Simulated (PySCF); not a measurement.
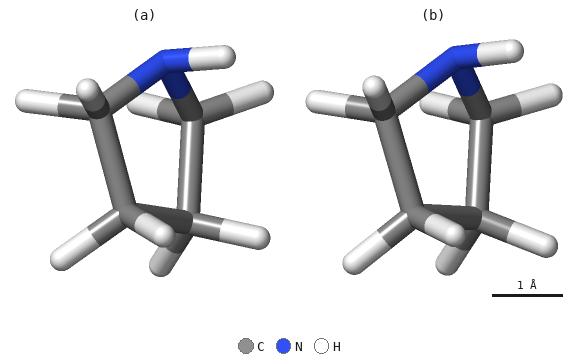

The structure of C4H9N before (left) and after (right) a relaxation, at one scale.

Style: stick. Shown from a free direction.

The start comes from MMFF94s. Its atoms were then displaced at random by about 0.03 Å.

Computed with PySCF 2.14.0, density-fitted response routines, PBE0-D3(BJ)/def2-SVP geometry optimisation, gas phase. 

**Describe what moved and what it gained.**

The energy falls by 0.929 eV in 6 geometry steps. The largest move after the best rigid fit is that of an H atom, 0.13 Å. Largest moves by element: H 0.13 Å, N 0.11 Å, C 0.07 Å. Among the contacts that change: C–N 1.312 → 1.453 Å, C–N 1.528 → 1.454 Å, C–C 1.609 → 1.547 Å, C–H 1.164 → 1.104 Å. Among the angles between lasting bonds that change: C–C–H 103.2° → 111.1°, H–C–H 114.3° → 106.7°, C–N–H 114.8° → 108.9°.

The PBE0-D3(BJ)/def2-SVP geometry optimisation behind this (14 atoms in its input) needed 27 s on one thread of AMD EPYC 7B13, with a peak memory of 0.48 GiB. The host was shared, so the time is rough.
